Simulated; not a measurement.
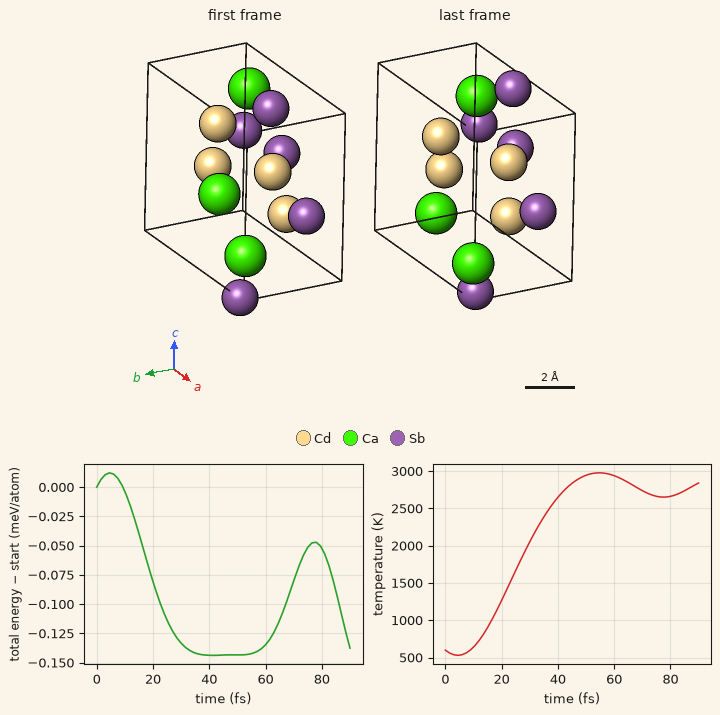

Molecular dynamics of a defect cell of composition CaCd$_{2}$Sb$_{2}$ (10 atoms in the cell), 90 fs long. A spheres-only model of the simulation cell, seen from a free direction.

These are results of DFT, PAW plane waves, PBE, not measurements. Set-up: plane-wave cutoff 420 eV; k-point mesh 2 × 3 × 2; Gaussian smearing 0.1 eV; constant energy (NVE); velocities drawn for 600 K; time step 1.5 fs.

Input
```yaml
crystal:
  lattice:
    - [7.271402, 3.935352, 0.161956]
    - [-2.380486, 3.860329, -0.00415]
    - [0.135718, 0.070526, 7.707024]
  atoms:
    - { symbol: Cd, position: [0.187867, 0.467274, 0.653068] }
    - { symbol: Cd, position: [0.646475, 0.982771, 0.655288] }
    - { symbol: Cd, position: [0.349448, 0.06056, 0.385616] }
    - { symbol: Cd, position: [0.858124, 0.435734, 0.392203] }
    - { symbol: Ca, position: [0.194819, 0.44208, 0.232426] }
    - { symbol: Sb, position: [0.662666, 0.028365, 0.248577] }
    - { symbol: Sb, position: [0.347387, 0.09136, 0.765997] }
    - { symbol: Sb, position: [0.852558, 0.49035, 0.758201] }
    - { symbol: Sb, position: [0.95035, 0.986803, 0.9966] }
    - { symbol: Ca, position: [0.504268, 0.480903, 0.997747] }
kpoints:
  mp_grid: { grid: [2, 3, 2] }
magnetization:
  spin_polarized: false
scf:
  occupations: { method: gaussian, width: 0.1 }
hamiltonian:
  pseudopotentials: { kind: paw }
  xc: pbe
basis:
  ecutwfc: 420
md:
  timestep: 1.5
  n_steps: 60
  ensemble: nve
  temperature: 600.0
  initial_velocities: maxwell_boltzmann
  seed: 449136
```

Command:
```bash
dft run input.yaml --threads 2 --pin off --max-ram 2560MiB --backend cpu --events-out ev --progress --plain --runs-dir out
```

Question: How well is the energy conserved, and can the run be trusted?

Answer: The total energy stays between −0.14 and 0.012 meV per atom of its start. A straight-line fit has a slope that amounts to −0.071 meV per atom over 90 fs (under 0.1 % of the mean kinetic energy), and the ripple about it is under 0.1 % of the kinetic energy's fluctuation. With a drift under 2 % and a ripple under 7 %, the integration is accurate. The mean temperature in the second half is 2818 K (standard deviation 113 K). It is well above the start because potential energy is released as heat. The potential energy in the second half lies on average 258 meV per atom below the first frame.

Limits of the set-up: the k-point mesh is coarse for a cell with partly filled bands; the periodic images lie only 4.5 Å apart, so the values are limited by the cell's size.

The run took 6 min on 2 threads of Intel(R) Xeon(R) Platinum 8375C CPU @ 2.90GHz (Ice Lake) (shared host), peak memory 0.85 GiB.
